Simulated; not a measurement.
## Nudged elastic band of C2H12N2Si2 (part 2 of 2)

The same run, continued: C2H12N2Si2; RKS PBE0/6-31G*. It belongs to a series of runs on one base structure; here: band between the two ends.

Geometry of the input (Å):
```
C  0.9759  -2.2909  -0.6640
N  1.3258  -0.8878  -0.7033
Si 0.2115  0.4222  -0.8965
N  1.0625  1.6904  -1.7081
Si -0.6725  1.3859  1.0601
C  -1.8408  0.1950  1.9557
H  0.0533  -2.4485  -1.2324
H  1.7564  -2.9062  -1.1309
H  0.8069  -2.6790  0.3527
H  2.2114  -0.6759  -0.2612
H  -0.9217  -0.2341  -1.6352
H  0.7576  2.6493  -1.6145
H  1.4708  1.5174  -2.6178
H  0.4298  1.7864  1.9914
H  -1.4192  2.6462  0.7372
H  -2.2546  0.6530  2.8600
H  -2.6758  -0.0922  1.3078
H  -1.3151  -0.7196  2.2506
```

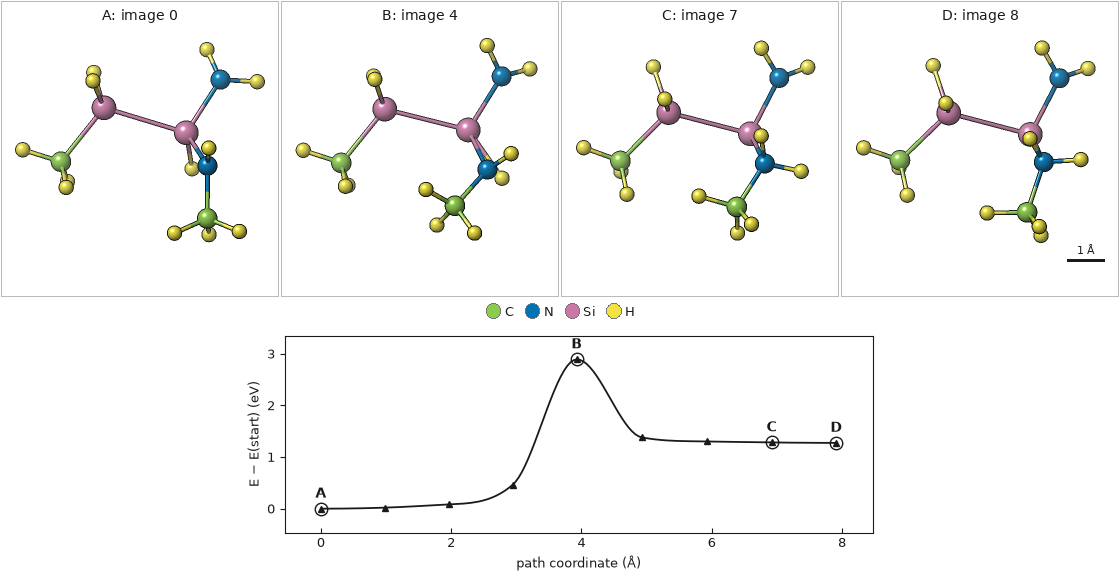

Images of the last band (counted from 0; ball-and-stick, seen at a tilt) above the energy along the path; the line is a cubic interpolation that uses the forces. The highest image is number 4, 2.891 eV above the start and 1.617 eV above the end (the climbing image); the end lies 1.274 eV above the start. The path is 7.91 Å long. The band converged in 23 iterations.

```
Total energy: -20989.50626609 eV, -771.3501280805 hartree
Atom 0 at     0.776350    -2.025140    -0.200826 Å, force    -0.000674    -0.001033     0.001848 eV/Å
Atom 1 at     1.086467    -0.955519    -1.117139 Å, force     0.004939     0.009528    -0.007525 eV/Å
Atom 2 at    -0.009217     0.626717    -1.211868 Å, force    -0.005045    -0.006312     0.005984 eV/Å
Atom 3 at     1.097848     1.860464    -1.743696 Å, force     0.001938    -0.004796    -0.001301 eV/Å
Atom 4 at    -0.712871     1.220679     0.965363 Å, force    -0.003994    -0.004491    -0.002320 eV/Å
Atom 5 at    -1.820176    -0.058927     1.814005 Å, force     0.002942     0.007538     0.001621 eV/Å
Atom 6 at    -0.311285    -2.185931    -0.207242 Å, force    -0.001933     0.002053    -0.000237 eV/Å
Atom 7 at     1.253109    -2.967848    -0.492720 Å, force    -0.001300    -0.000191    -0.001073 eV/Å
Atom 8 at     1.065100    -1.789692     0.835832 Å, force    -0.000582    -0.001410    -0.002849 eV/Å
Atom 9 at     2.070738    -0.826797    -1.339572 Å, force     0.003304    -0.002849     0.006276 eV/Å
Atom 10 at     0.108148    -0.720555    -2.105493 Å, force    -0.001667    -0.001693     0.000601 eV/Å
Atom 11 at     1.526214     2.524433    -1.113156 Å, force    -0.000238     0.002630     0.000256 eV/Å
Atom 12 at     1.027324     2.227525    -2.681347 Å, force     0.000131     0.002337    -0.000554 eV/Å
Atom 13 at     0.444085     1.547793     1.866228 Å, force    -0.000027     0.000389     0.000190 eV/Å
Atom 14 at    -1.483765     2.496229     0.816240 Å, force    -0.000032     0.000077     0.001010 eV/Å
Atom 15 at    -2.216165     0.337111     2.755141 Å, force    -0.000707    -0.002051    -0.000857 eV/Å
Atom 16 at    -2.668493    -0.320438     1.172685 Å, force     0.000931    -0.000479    -0.000469 eV/Å
Atom 17 at    -1.271109    -0.978805     2.039366 Å, force     0.002012     0.000754    -0.000600 eV/Å
Dipole moment:     0.341458    -0.138638     0.035568 e Å
this run last wrote the band of iteration 23 to [file]; this run last wrote the band within `neb.f_tol` of iteration 18 to [file]
```

The last band as extended XYZ (Å, eV, eV/Å):
```
18
Properties=species:S:1:pos:R:3:forces:R:3 image=0 energy=-20992.39767
C     0.9759   -2.2909   -0.6640    0.0042   0.0009   0.0019
N     1.3258   -0.8878   -0.7033   -0.0069  -0.0034   0.0032
Si    0.2115    0.4222   -0.8965    0.0064  -0.0113  -0.0032
N     1.0625    1.6904   -1.7081   -0.0015   0.0068   0.0077
Si   -0.6725    1.3859    1.0601   -0.0062   0.0082   0.0054
C    -1.8408    0.1950    1.9557    0.0025  -0.0054  -0.0052
H     0.0533   -2.4485   -1.2324    0.0003  -0.0006  -0.0005
H     1.7564   -2.9062   -1.1309   -0.0011   0.0029   0.0018
H     0.8069   -2.6790    0.3527    0.0006   0.0004  -0.0035
H     2.2114   -0.6759   -0.2612    0.0004  -0.0002  -0.0001
H    -0.9217   -0.2341   -1.6352   -0.0025   0.0031   0.0004
H     0.7576    2.6493   -1.6145    0.0008   0.0017  -0.0034
H     1.4708    1.5174   -2.6178   -0.0020  -0.0023  -0.0018
H     0.4298    1.7864    1.9914    0.0017  -0.0028  -0.0014
H    -1.4192    2.6462    0.7372    0.0022  -0.0009  -0.0021
H    -2.2546    0.6530    2.8600    0.0020   0.0018  -0.0012
H    -2.6758   -0.0922    1.3078    0.0005   0.0002   0.0019
H    -1.3151   -0.7196    2.2506   -0.0015   0.0007   0.0001
18
Properties=species:S:1:pos:R:3:forces:R:3 image=1 energy=-20992.37746
C     0.9046   -2.2044   -0.4552   -0.0038  -0.0078  -0.0114
N     1.3175   -0.8766   -0.8593   -0.0027   0.0152   0.0176
Si    0.2226    0.4645   -0.9772    0.0148  -0.0010   0.0050
N     1.0995    1.7377   -1.7553   -0.0168  -0.0057  -0.0027
Si   -0.6250    1.3137    1.0487   -0.0035  -0.0083  -0.0043
C    -1.8147    0.0677    1.8386    0.0047   0.0181   0.0051
H    -0.1023   -2.4036   -0.8390    0.0064  -0.0013  -0.0171
H     1.5686   -2.9712   -0.8740    0.0072   0.0064  -0.0092
H     0.8742   -2.3489    0.6371   -0.0068  -0.0101  -0.0107
H     2.2532   -0.6375   -0.5529    0.0010  -0.0054   0.0085
H    -0.9475   -0.1061   -1.7286   -0.0042  -0.0100   0.0092
H     0.8716    2.6999   -1.5482   -0.0102   0.0009  -0.0069
H     1.3849    1.6300   -2.7203    0.0144  -0.0103   0.0075
H     0.4862    1.6120    2.0071   -0.0024   0.0061   0.0033
H    -1.3490    2.6084    0.8302   -0.0026   0.0037   0.0027
H    -2.2202    0.4507    2.7806   -0.0023   0.0009   0.0023
H    -2.6549   -0.1452    1.1690    0.0050   0.0028   0.0002
H    -1.3071   -0.8797    2.0504    0.0020   0.0059   0.0010
18
Properties=species:S:1:pos:R:3:forces:R:3 image=2 energy=-20992.31540
C     0.8617   -2.1315   -0.2767   -0.0111  -0.0133  -0.0061
N     1.2652   -0.9233   -0.9641    0.0157   0.0254   0.0037
Si    0.2329    0.4707   -1.0805    0.0169   0.0013   0.0016
N     1.1668    1.7535   -1.7802   -0.0447  -0.0153   0.0174
Si   -0.6512    1.2291    0.9700    0.0041  -0.0141   0.0029
C    -1.8001   -0.0338    1.7940    0.0102   0.0242   0.0109
H    -0.2020   -2.3209   -0.4640    0.0029  -0.0120  -0.0220
H     1.4108   -3.0056   -0.6482    0.0116   0.0043  -0.0138
H     0.9978   -2.0899    0.8171   -0.0079  -0.0152  -0.0093
H     2.2461   -0.6989   -0.8478    0.0053  -0.0029   0.0272
H    -0.9151    0.0550   -1.9517   -0.0245   0.0154   0.0251
H     1.2176    2.6438   -1.3063   -0.0066   0.0094  -0.0203
H     1.1885    1.8757   -2.7833    0.0277  -0.0240  -0.0037
H     0.4661    1.5609    1.9123   -0.0067   0.0108   0.0068
H    -1.4074    2.5064    0.7630   -0.0046   0.0037  -0.0079
H    -2.1956    0.3622    2.7354   -0.0036  -0.0047  -0.0030
H    -2.6495   -0.2761    1.1464    0.0080   0.0072  -0.0089
H    -1.2702   -0.9658    2.0164    0.0072  -0.0001  -0.0004
18
Properties=species:S:1:pos:R:3:forces:R:3 image=3 energy=-20991.93157
C     0.8290   -2.0380   -0.1479    0.0881  -0.0183   0.0926
N     1.2614   -0.9165   -0.9347    0.2893   0.0897   0.2682
Si    0.2349    0.4548   -1.1725    0.3765  -0.2781   0.0751
N     1.1004    1.8271   -1.7693   -0.0068  -0.0554  -0.0459
Si   -0.7231    1.1764    0.8950   -0.0105  -0.0886  -0.1175
C    -1.8253   -0.0643    1.8041   -0.0126  -0.0081  -0.0159
H    -0.2622   -2.1685   -0.2314    0.0863   0.0281  -0.0403
H     1.2767   -2.9780   -0.4900    0.0483  -0.0123   0.0018
H     1.0571   -1.9131    0.9218   -0.0095  -0.1919   0.1295
H     2.2249   -0.8767   -1.2176    0.2471  -0.0784   0.2035
H    -0.5390   -0.2036   -2.2517   -1.0166   0.8165  -0.2326
H     1.4975    2.5101   -1.1395   -0.0587  -0.0134  -0.0367
H     1.0287    2.1761   -2.7123   -0.0019  -0.0748  -0.0422
H     0.4417    1.5237    1.7835   -0.0212  -0.0360  -0.1199
H    -1.4751    2.4658    0.7477    0.0090  -0.0598  -0.1141
H    -2.2010    0.3561    2.7435    0.0154   0.0043  -0.0244
H    -2.6864   -0.3375    1.1862   -0.0441  -0.0080   0.0031
H    -1.2781   -0.9826    2.0369    0.0219  -0.0156   0.0157
18
Properties=species:S:1:pos:R:3:forces:R:3 image=4 energy=-20989.50624
C     0.7763   -2.0251   -0.2008   -0.0007  -0.0010   0.0018
N     1.0865   -0.9555   -1.1171    0.0049   0.0095  -0.0075
Si   -0.0092    0.6267   -1.2119   -0.0050  -0.0063   0.0060
N     1.0978    1.8605   -1.7437    0.0019  -0.0048  -0.0013
Si   -0.7129    1.2207    0.9654   -0.0040  -0.0045  -0.0023
C    -1.8202   -0.0589    1.8140    0.0029   0.0075   0.0016
H    -0.3113   -2.1859   -0.2072   -0.0019   0.0021  -0.0002
H     1.2531   -2.9678   -0.4927   -0.0013  -0.0002  -0.0011
H     1.0651   -1.7897    0.8358   -0.0006  -0.0014  -0.0028
H     2.0707   -0.8268   -1.3396    0.0033  -0.0028   0.0063
H     0.1081   -0.7206   -2.1055   -0.0017  -0.0017   0.0006
H     1.5262    2.5244   -1.1132   -0.0002   0.0026   0.0003
H     1.0273    2.2275   -2.6813    0.0001   0.0023  -0.0006
H     0.4441    1.5478    1.8662    0.0000   0.0004   0.0002
H    -1.4838    2.4962    0.8162    0.0000   0.0001   0.0010
H    -2.2162    0.3371    2.7551   -0.0007  -0.0021  -0.0009
H    -2.6685   -0.3204    1.1727    0.0009  -0.0005  -0.0005
H    -1.2711   -0.9788    2.0394    0.0020   0.0008  -0.0006
18
Properties=species:S:1:pos:R:3:forces:R:3 image=5 energy=-20991.01638
C     0.7194   -1.9850   -0.2277   -0.0201   0.0028  -0.0062
N     0.9083   -0.9310   -1.2316   -0.0545   0.0163  -0.0438
Si   -0.3046    0.7827   -1.3549   -0.1137   0.0547  -0.0676
N     1.0738    1.8422   -1.7133   -0.0271  -0.0339   0.0239
Si   -0.6801    1.2165    0.9582    0.0234  -0.0031   0.0038
C    -1.7961   -0.0619    1.8205    0.0135   0.0189   0.0039
H    -0.3464   -2.2172   -0.1669   -0.0180  -0.0076   0.0127
H     1.2707   -2.8994   -0.4760   -0.0046   0.0236   0.0063
H     1.0498   -1.6216    0.7480   -0.0091   0.0554  -0.0314
H     1.8736   -0.6016   -1.2764   -0.0690   0.0697   0.0299
H     0.6696   -1.2795   -2.1564    0.1912  -0.1934  -0.0193
H     1.5299    2.4378   -1.0338    0.0127  -0.0225   0.0205
H     1.0536    2.2940   -2.6181    0.0201   0.0322   0.0255
H     0.4880    1.5029    1.8695    0.0140  -0.0221   0.0042
H    -1.4495    2.5064    0.9193    0.0216   0.0013   0.0334
H    -2.1906    0.3333    2.7627    0.0056  -0.0042   0.0011
H    -2.6482   -0.3180    1.1809    0.0027   0.0136  -0.0030
H    -1.2591   -0.9892    2.0477    0.0115  -0.0018   0.0061
18
Properties=species:S:1:pos:R:3:forces:R:3 image=6 energy=-20991.09528
C     0.7110   -1.9460   -0.2178   -0.0018  -0.0017   0.0046
N     0.9715   -0.8852   -1.1980    0.0034   0.0082  -0.0043
Si   -0.4020    0.6812   -1.4588    0.0050  -0.0027  -0.0049
N     0.9307    1.8238   -1.7677   -0.0115   0.0012   0.0016
Si   -0.6439    1.1071    0.8877    0.0031  -0.0063   0.0034
C    -1.8356   -0.0379    1.8273   -0.0011   0.0054   0.0012
H    -0.3096   -2.3111   -0.3590   -0.0014  -0.0020  -0.0051
H     1.4108   -2.7831   -0.3143    0.0000   0.0023   0.0013
H     0.7926   -1.5251    0.7864   -0.0069  -0.0001   0.0002
H     1.8477   -0.3957   -1.0159   -0.0024   0.0021   0.0093
H     1.0551   -1.2823   -2.1317    0.0088   0.0019   0.0012
H     1.3266    2.4283   -1.0577   -0.0045  -0.0016  -0.0050
H     0.9154    2.3051   -2.6573    0.0006  -0.0003   0.0006
H     0.6498    1.1536    1.6709    0.0044  -0.0059  -0.0039
H    -1.1918    2.5004    1.0021    0.0056  -0.0003  -0.0027
H    -2.0434    0.3437    2.8324    0.0031  -0.0003   0.0010
H    -2.7884   -0.1138    1.2917   -0.0027   0.0032   0.0031
H    -1.4341   -1.0519    1.9316   -0.0019  -0.0028  -0.0016
18
Properties=species:S:1:pos:R:3:forces:R:3 image=7 energy=-20991.11458
C     0.7302   -2.0136   -0.2881   -0.0004  -0.0003  -0.0016
N     1.0921   -0.8220   -1.0654    0.0007  -0.0006   0.0033
Si   -0.4221    0.5730   -1.4412    0.0030  -0.0015   0.0007
N     0.7718    1.8192   -1.8659   -0.0057   0.0001  -0.0020
Si   -0.6071    1.0785    0.8990   -0.0002   0.0010  -0.0008
C    -1.8683    0.0324    1.8606   -0.0004  -0.0009   0.0005
H    -0.1939   -2.4280   -0.6998    0.0011  -0.0020  -0.0062
H     1.5142   -2.7775   -0.3057    0.0008  -0.0002  -0.0007
H     0.5457   -1.7156    0.7462   -0.0051  -0.0043  -0.0010
H     1.8662   -0.3146   -0.6381    0.0010   0.0009   0.0065
H     1.4041   -1.0845   -1.9984    0.0064   0.0048   0.0016
H     1.1291    2.5100   -1.2177   -0.0024   0.0005  -0.0033
H     0.7004    2.2201   -2.7916   -0.0018  -0.0018  -0.0011
H     0.7131    0.9711    1.6347    0.0013  -0.0022  -0.0007
H    -1.0046    2.5176    1.0596    0.0029   0.0004   0.0006
H    -1.9685    0.3741    2.8961    0.0016   0.0012   0.0018
H    -2.8532    0.0979    1.3852   -0.0005   0.0037   0.0022
H    -1.5871   -1.0267    1.8821   -0.0024   0.0013   0.0002
18
Properties=species:S:1:pos:R:3:forces:R:3 image=8 energy=-20991.12333
C     0.7550   -2.1191   -0.4400    0.0021   0.0016   0.0049
N     1.1456   -0.7908   -0.9281   -0.0001  -0.0064  -0.0077
Si   -0.4352    0.4953   -1.3959    0.0035   0.0044  -0.0010
N     0.6831    1.7702   -1.9213    0.0030   0.0136  -0.0013
Si   -0.6042    1.1139    0.9202    0.0045   0.0035   0.0103
C    -1.8741    0.1319    1.9355   -0.0048  -0.0026  -0.0063
H     0.0303   -2.5431   -1.1395    0.0036   0.0032   0.0024
H     1.6111   -2.7936   -0.3360   -0.0046  -0.0008   0.0017
H     0.2673   -2.0073    0.5316    0.0057  -0.0018  -0.0082
H     1.7794   -0.3315   -0.2742   -0.0027   0.0000   0.0028
H     1.6464   -0.8568   -1.8128   -0.0021  -0.0012   0.0047
H     1.0249    2.5183   -1.3310   -0.0057  -0.0122   0.0007
H     0.5757    2.1019   -2.8706   -0.0027  -0.0028  -0.0001
H     0.7281    0.9702    1.6318   -0.0011  -0.0022  -0.0040
H    -0.9419    2.5705    1.0613   -0.0019  -0.0006  -0.0007
H    -1.9176    0.4804    2.9727    0.0010   0.0000  -0.0029
H    -2.8731    0.2396    1.4984    0.0046  -0.0020   0.0039
H    -1.6385   -0.9388    1.9497   -0.0024   0.0066   0.0007
```

Results in brief:

| quantity | value |
| --- | --- |
| outcome | converged |
| highest image above the start | 2.891 eV |
| highest image above the end | 1.617 eV |
| wall time | 7.4 min (CPU time 14 min) |
| peak memory | 0.36 GiB |

Whether the highest image is a saddle point, and of what order, was not checked.

Hardware: 2 threads of Intel Xeon 6975P-C (Granite Rapids). The host was shared with other jobs. The program was a development build.
